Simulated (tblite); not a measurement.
# CH₁₀AsB₂N₃: geometry relaxation (part 1 of 3)

System: CH₁₀AsB₂N₃, SMILES NBCNB(N)[AsH2].
Method: GFN2-xTB geometry optimisation, gas phase (tblite 0.8.0).

It belongs to a series of runs on one base structure; here: H on B replaced by NH2.

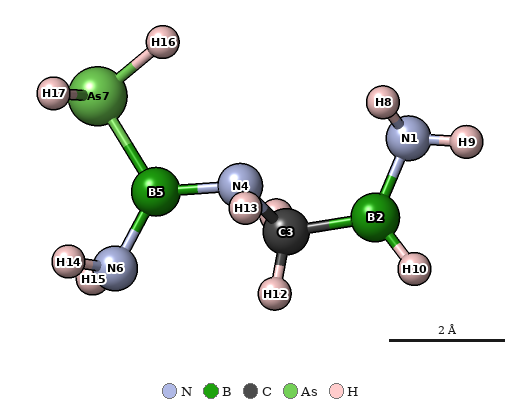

*The structure as given in the input (ball-and-stick view, seen at a tilt; atoms are numbered from 1 in the order of the input).*

### Input file
```
{"job": {"kind": "relax", "xc": "GFN2-xTB", "basis": "xTB"}, "charge": 0, "multiplicity": 1}
N     -2.905000     0.818900     0.593600
B     -2.351600    -0.268500    -0.308300
C     -0.844400    -0.789600    -0.085900
N      0.086300     0.320900    -0.328300
B      1.507500    -0.124200     0.045700
N      2.180000    -1.247700    -0.735400
As     2.518800     0.849100     1.519900
H     -2.359400     1.694800     0.406400
H     -3.887000     1.001500     0.278700
H     -3.030600    -0.774800    -1.122200
H     -0.776100    -1.162900     0.954100
H     -0.666100    -1.626900    -0.795500
H      0.084900     0.545900    -1.330600
H      3.068400    -0.855400    -1.140300
H      2.460400    -1.963000    -0.032100
H      1.471200     2.010600     1.575600
H      3.436000     1.583500     0.494800
```

The first line tells a small driver script what to run in tblite; the rest is the geometry in Å.

Hardware: 1 CPU thread, shared host.

Launched with:
```bash
OMP_NUM_THREADS=1 python <driver script> task.json out
```

### The program's output
```
step      E/eV     max force
  0    -565.89692    3.282
  1    -566.29256    2.217
  2    -566.51648    1.713
  3    -566.59433    1.036
  4    -566.72872    1.045
  5    -566.79239    0.929
  6    -566.89690    0.824
  7    -566.92976    0.550
  8    -566.95094    0.365
  9    -566.96654    0.330
 10    -566.98204    0.317
 11    -566.99736    0.389
 12    -567.01070    0.326
 13    -567.02009    0.267
 14    -567.02842    0.233
 15    -567.03354    0.197
 16    -567.03647    0.126
 17    -567.03839    0.115
 18    -567.04026    0.152
 19    -567.04277    0.208
 20    -567.04587    0.222
 21    -567.04949    0.214
 22    -567.05376    0.216
 23    -567.05861    0.219
 24    -567.06341    0.203
 25    -567.06742    0.175
 26    -567.07106    0.205
 27    -567.07553    0.279
 28    -567.08323    0.320
 29    -567.09209    0.245
 30    -567.09973    0.232
 31    -567.10717    0.250
 32    -567.11604    0.333
 33    -567.12859    0.412
 34    -567.15233    0.594
 35    -567.17999    1.429
 36    -567.26217    1.344
 37    -567.39883    0.936
 38    -567.40771    2.423
 39    -567.58376    0.810
 40    -567.66397    0.757
 41    -567.73667    0.996
 42    -567.77928    0.833
 43    -567.81886    0.501
 44    -567.88615    0.565
 45    -567.92369    0.584
 46    -567.96265    0.702
 47    -567.98648    0.355
 48    -568.00228    0.319
 49    -568.01620    0.174
 50    -568.02375    0.158
 51    -568.03052    0.193
 52    -568.03455    0.200
 53    -568.04003    0.163
 54    -568.04451    0.173
 55    -568.04770    0.124
 56    -568.04991    0.123
 57    -568.05228    0.113
 58    -568.05558    0.126
 59    -568.05887    0.113
 60    -568.06217    0.123
 61    -568.06533    0.123
 62    -568.06892    0.157
 63    -568.07294    0.141
 64    -568.07694    0.112
 65    -568.08055    0.134
 66    -568.08445    0.140
 67    -568.08982    0.166
 68    -568.09798    0.231
 69    -568.11093    0.266
 70    -568.12997    0.419
 71    -568.15685    0.669
 72    -568.20283    0.856
 73    -568.24339    1.080
 74    -568.29216    0.978
 75    -568.35724    0.913
 76    -568.42006    0.383
 77    -568.42189    1.573
 78    -568.45890    0.501
 79    -568.47184    0.260
 80    -568.48800    0.551
 81    -568.50135    0.460
 82    -568.50694    0.260
 83    -568.51336    0.376
 84    -568.51820    0.226
 85    -568.52374    0.173
 86    -568.52994    0.245
 87    -568.53655    0.172
 88    -568.54289    0.200
 89    -568.54970    0.205
 90    -568.55711    0.192
 91    -568.56487    0.246
 92    -568.57306    0.230
 93    -568.58210    0.233
 94    -568.59059    0.293
 95    -568.59925    0.243
 96    -568.60675    0.278
 97    -568.61513    0.333
 98    -568.62290    0.249
 99    -568.63172    0.214
100    -568.63659    0.280
101    -568.64271    0.229
102    -568.65099    0.187
103    -568.65315    0.378
104    -568.65749    0.154
105    -568.66105    0.091
106    -568.66290    0.097
107    -568.66463    0.086
108    -568.66624    0.070
109    -568.66737    0.074
110    -568.66779    0.050
111    -568.66813    0.045
112    -568.66860    0.052
113    -568.66904    0.057
114    -568.66951    0.067
115    -568.67003    0.057
116    -568.67051    0.061
117    -568.67085    0.043
118    -568.67104    0.038
119    -568.67115    0.023
120    -568.67123    0.024
121    -568.67131    0.019
122    -568.67140    0.020
123    -568.67151    0.026
124    -568.67167    0.031
125    -568.67189    0.049
126    -568.67222    0.071
127    -568.67265    0.087
128    -568.67310    0.068
129    -568.67345    0.038
130    -568.67370    0.036
131    -568.67395    0.035
132    -568.67422    0.042
133    -568.67448    0.032
134    -568.67472    0.033
135    -568.67504    0.050
136    -568.67560    0.071
137    -568.67650    0.099
138    -568.67767    0.099
139    -568.67869    0.093
140    -568.67946    0.088
141    -568.67996    0.074
142    -568.68062    0.044
143    -568.68133    0.041
144    -568.68195    0.055
145    -568.68245    0.055
146    -568.68304    0.063
147    -568.68365    0.044
148    -568.68422    0.057
149    -568.68464    0.052
150    -568.68500    0.041
151    -568.68545    0.042
152    -568.68599    0.048
153    -568.68650    0.051
154    -568.68692    0.050
155    -568.68724    0.038
156    -568.68751    0.034
157    -568.68774    0.043
158    -568.68800    0.052
159    -568.68828    0.039
160    -568.68863    0.034
161    -568.68898    0.042
162    -568.68926    0.029
163    -568.68940    0.023
164    -568.68950    0.025
165    -568.68965    0.028
166    -568.68995    0.041
167    -568.69041    0.048
168    -568.69095    0.059
169    -568.69147    0.070
170    -568.69209    0.073
171    -568.69291    0.080
172    -568.69399    0.090
173    -568.69504    0.094
174    -568.69577    0.081
175    -568.69661    0.064
176    -568.69720    0.050
177    -568.69772    0.036
178    -568.69801    0.038
179    -568.69822    0.045
180    -568.69841    0.034
181    -568.69870    0.029
182    -568.69886    0.028
183    -568.69908    0.033
184    -568.69926    0.040
185    -568.69950    0.030
186    -568.69972    0.033
187    -568.69991    0.025
188    -568.70001    0.027
189    -568.70011    0.021
190    -568.70019    0.023
191    -568.70030    0.028
192    -568.70045    0.036
193    -568.70062    0.043
194    -568.70080    0.042
195    -568.70100    0.032
196    -568.70125    0.039
197    -568.70151    0.036
198    -568.70172    0.030
199    -568.70188    0.046
200    -568.70206    0.036
201    -568.70238    0.040
202    -568.70285    0.047
203    -568.70341    0.067
204    -568.70410    0.087
205    -568.70498    0.082
206    -568.70583    0.070
207    -568.70607    0.085
208    -568.70655    0.034
209    -568.70671    0.026
210    -568.70693    0.023
211    -568.70705    0.024
212    -568.70718    0.022
213    -568.70727    0.019
214    -568.70736    0.022
215    -568.70743    0.020
216    -568.70749    0.016
217    -568.70754    0.014
218    -568.70757    0.011
219    -568.70759    0.009
```

### Trajectory as extended XYZ (Å, eV, eV/Å), 28 of the 220 frames kept, from step=0 to step=219
```
17
Properties=species:S:1:pos:R:3:forces:R:3 step=0 energy=-565.89692
N    -2.9050    0.8189    0.5936    0.2630  -0.2690  -3.2600
B    -2.3516   -0.2685   -0.3083   -0.5610   1.2190   1.5960
C    -0.8444   -0.7896   -0.0859   -1.2260  -0.0960  -0.5080
N     0.0863    0.3209   -0.3283    2.3250  -0.5200   0.2740
B     1.5075   -0.1242    0.0457   -0.7070  -0.1140  -1.1010
N     2.1800   -1.2477   -0.7354    0.5180   0.9770   0.9120
As    2.5188    0.8491    1.5199   -0.4700   0.6580  -0.0890
H    -2.3594    1.6948    0.4064   -0.5750  -1.1760   0.9230
H    -3.8870    1.0015    0.2787    1.0560   0.0280   0.6830
H    -3.0306   -0.7748   -1.1222   -0.1320  -0.0660   0.2150
H    -0.7761   -1.1629    0.9541    0.3640   0.2160  -0.4510
H    -0.6661   -1.6269   -0.7955    0.2340   0.0800   0.4980
H     0.0849    0.5459   -1.3306   -0.2100  -0.1240   0.4460
H     3.0684   -0.8554   -1.1403   -1.0110  -0.7020   0.4730
H     2.4604   -1.9630   -0.0321   -0.0780   0.5290  -0.8110
H     1.4712    2.0106    1.5756    0.7000  -0.4530  -0.1120
H     3.4360    1.5835    0.4948   -0.4890  -0.1860   0.3110
17
Properties=species:S:1:pos:R:3:forces:R:3 step=8 energy=-566.95094
N    -2.8816    0.9008    0.2070    0.0540  -0.0010   0.2790
B    -2.3790   -0.2603   -0.3433   -0.0020  -0.2240  -0.1980
C    -0.8618   -0.7686   -0.1181   -0.1400   0.1250  -0.0060
N     0.1670    0.2859   -0.3154   -0.1560  -0.0800  -0.1300
B     1.5295   -0.0967    0.0214   -0.0350  -0.3120  -0.1230
N     2.1901   -1.2008   -0.7030   -0.0050   0.1260   0.0780
As    2.4776    0.8593    1.5519   -0.1120   0.2180   0.0500
H    -2.3267    1.5931    0.6922    0.0030  -0.2460   0.0330
H    -3.8728    1.0627    0.3074    0.1490   0.1760  -0.2830
H    -3.1180   -0.9021   -1.0172    0.1510   0.0140   0.3270
H    -0.7342   -1.1163    0.9158   -0.1380   0.0370  -0.0090
H    -0.6588   -1.6483   -0.7524    0.0970   0.1210   0.0220
H     0.0847    0.5626   -1.2886    0.0880   0.1040   0.0070
H     3.0458   -0.9077   -1.1608   -0.0150  -0.0370  -0.0520
H     2.4511   -1.9649   -0.0860   -0.0400   0.0500  -0.0640
H     1.5449    2.0358    1.5343    0.0050  -0.0390   0.0500
H     3.3354    1.5776    0.5448    0.0940  -0.0300   0.0180
17
Properties=species:S:1:pos:R:3:forces:R:3 step=16 energy=-567.03647
N    -2.8590    0.8672    0.2378    0.0320   0.0420   0.0180
B    -2.3846   -0.2867   -0.3417   -0.0110  -0.0700  -0.0550
C    -0.8689   -0.7541   -0.1364   -0.0330  -0.0420   0.0430
N     0.1629    0.2927   -0.3287   -0.0930   0.0340   0.0230
B     1.5182   -0.1081    0.0227    0.0030  -0.0140  -0.1100
N     2.1876   -1.1917   -0.7109   -0.0090   0.0260   0.0380
As    2.4409    0.8798    1.5625   -0.0390   0.0590   0.0740
H    -2.2792    1.4960    0.7710    0.0190  -0.0230  -0.0460
H    -3.8198    1.1628    0.1804    0.0580   0.0570   0.0030
H    -3.1350   -0.9704   -0.9315   -0.0050   0.0110  -0.0120
H    -0.7894   -1.0823    0.9071    0.1110  -0.0310   0.0510
H    -0.6342   -1.6359   -0.7502    0.0200  -0.0140  -0.0080
H     0.1033    0.6003   -1.2945   -0.0080  -0.0080   0.0140
H     3.0367   -0.9186   -1.1911   -0.0580   0.0280  -0.0180
H     2.4424   -1.9680   -0.1098   -0.0150   0.0090  -0.0090
H     1.5213    2.0675    1.5336    0.0280  -0.0550  -0.0490
H     3.3499    1.5614    0.5697    0.0010  -0.0100   0.0440
17
Properties=species:S:1:pos:R:3:forces:R:3 step=24 energy=-567.06341
N    -2.8148    0.8531    0.2281    0.1350   0.1480   0.0320
B    -2.3885   -0.3331   -0.3228    0.0020  -0.0320  -0.0050
C    -0.8647   -0.7898   -0.1040    0.0270   0.0180  -0.0370
N     0.1198    0.3015   -0.3206   -0.0020   0.1050   0.0210
B     1.4821   -0.0841    0.0220    0.1000  -0.1300  -0.1020
N     2.1469   -1.1687   -0.7161   -0.0270   0.0370   0.0310
As    2.3854    0.8796    1.5885   -0.1210   0.0890   0.0370
H    -2.1855    1.4438    0.7500    0.0280  -0.0110  -0.0270
H    -3.7286    1.2624    0.1253   -0.0100  -0.0920  -0.0070
H    -3.1549   -0.9855   -0.9340    0.1110   0.0180   0.0560
H    -0.7031   -1.1153    0.9319   -0.1340  -0.0220  -0.0020
H    -0.6054   -1.6484   -0.7360   -0.0100  -0.1100  -0.0260
H     0.0486    0.6090   -1.2853   -0.0810  -0.0310   0.0100
H     2.9684   -0.8895   -1.2386   -0.0850  -0.0130  -0.0060
H     2.4250   -1.9444   -0.1235    0.0310   0.0860  -0.0190
H     1.4950    2.0805    1.4706    0.0220  -0.0060   0.0350
H     3.3672    1.5411    0.6545    0.0150  -0.0530   0.0090
17
Properties=species:S:1:pos:R:3:forces:R:3 step=32 energy=-567.11604
N    -2.6554    0.8748    0.1800   -0.0690   0.1340   0.1160
B    -2.3347   -0.3713   -0.2941   -0.1360  -0.1400  -0.0840
C    -0.8421   -0.8598   -0.0716    0.0070   0.0490  -0.0280
N     0.0480    0.3033   -0.3107    0.0800   0.1120  -0.0500
B     1.4198   -0.0436    0.0060    0.1450  -0.2950   0.0560
N     2.0669   -1.1357   -0.7280    0.1070   0.1690   0.1970
As    2.2266    0.8945    1.6482   -0.1500  -0.0150  -0.0420
H    -1.9777    1.4237    0.6883   -0.0280   0.0030  -0.0750
H    -3.5461    1.3267    0.0723   -0.0450   0.0480   0.0260
H    -3.1104   -1.0050   -0.8958   -0.1320  -0.0360   0.0070
H    -0.6794   -1.1879    0.9604    0.0360   0.0330   0.0590
H    -0.5627   -1.7061   -0.7091    0.0460  -0.0780  -0.0540
H    -0.1234    0.6108   -1.2598    0.0540   0.0500  -0.0300
H     2.7772   -0.8482   -1.3868   -0.1660  -0.1190  -0.1100
H     2.4690   -1.8485   -0.1270    0.1660   0.1420  -0.0250
H     1.4389    2.1490    1.3801    0.0980  -0.0520   0.0240
H     3.3786    1.4354    0.8376   -0.0150  -0.0050   0.0120
17
Properties=species:S:1:pos:R:3:forces:R:3 step=41 energy=-567.73667
N    -2.6156    0.8910    0.1334   -0.0130   0.1880   0.1290
B    -2.3657   -0.3977   -0.2831   -0.0870   0.0940  -0.3190
C    -0.8376   -0.8636   -0.1348   -0.2060   0.0550   0.1120
N     0.0739    0.2651   -0.3826    0.1270  -0.1390  -0.1560
B     1.4236   -0.0991    0.0627    0.2040   0.3050   0.0290
N     2.3342   -0.9167   -0.6308   -0.6250  -0.2440  -0.5140
As    1.9875    0.8438    1.7981    0.3190  -0.1160  -0.1620
H    -1.8518    1.4512    0.4902   -0.0520  -0.0660   0.0040
H    -3.4978    1.3834    0.1578    0.1290  -0.2110  -0.0990
H    -3.2325   -1.0257   -0.7819    0.2020  -0.0360   0.2030
H    -0.6880   -1.1262    0.9145    0.0120  -0.1070   0.3290
H    -0.5291   -1.7684   -0.6840   -0.2050   0.0560  -0.2390
H    -0.1243    0.6687   -1.2892    0.2950  -0.1550  -0.0970
H     2.1526   -1.1586   -1.6195    0.2360  -0.1210   0.9600
H     3.0038   -1.5300   -0.1621   -0.1940   0.6100  -0.4590
H     1.4935    2.1691    1.3114   -0.3030   0.0240   0.0020
H     3.2665    1.2256    1.0899    0.1620  -0.1370   0.2760
17
Properties=species:S:1:pos:R:3:forces:R:3 step=49 energy=-568.01620
N    -2.6410    0.9144    0.1220   -0.0910   0.0910   0.0610
B    -2.3746   -0.3657   -0.2973   -0.0940  -0.0470   0.0210
C    -0.8555   -0.8349   -0.1398   -0.1330   0.0210  -0.0210
N     0.1006    0.2549   -0.4054   -0.0520  -0.0610  -0.0090
B     1.4509   -0.0532    0.0684   -0.0800  -0.0380  -0.0800
N     2.2734   -0.9197   -0.6380    0.0460   0.0730   0.1160
As    2.0213    0.8124    1.8018    0.0240  -0.1230   0.0940
H    -1.8773    1.4803    0.4629   -0.1090   0.0730   0.0180
H    -3.5480    1.3524    0.1694    0.1560   0.0200  -0.0630
H    -3.2351   -1.0464   -0.7267    0.1380   0.0280   0.0850
H    -0.6818   -1.1218    0.9063   -0.0680  -0.0360   0.0210
H    -0.6391   -1.7384   -0.7311    0.1400  -0.0130  -0.0890
H     0.0284    0.5662   -1.3668   -0.0230  -0.1550  -0.0420
H     1.9941   -1.3595   -1.4989    0.0780  -0.0800  -0.0710
H     3.1743   -1.2204   -0.2964   -0.0060   0.0060  -0.1420
H     1.4428    2.1115    1.3477    0.0590   0.1610   0.0290
H     3.3595    1.1800    1.2119    0.0150   0.0790   0.0710
```

Timing: the GFN2-xTB geometry optimisation behind this (17 atoms in its input) took 4.5 s (wall time) on one thread of Intel Xeon at 2.5 GHz, with a peak memory of 0.18 GiB. The machine was shared, so the time is rough.
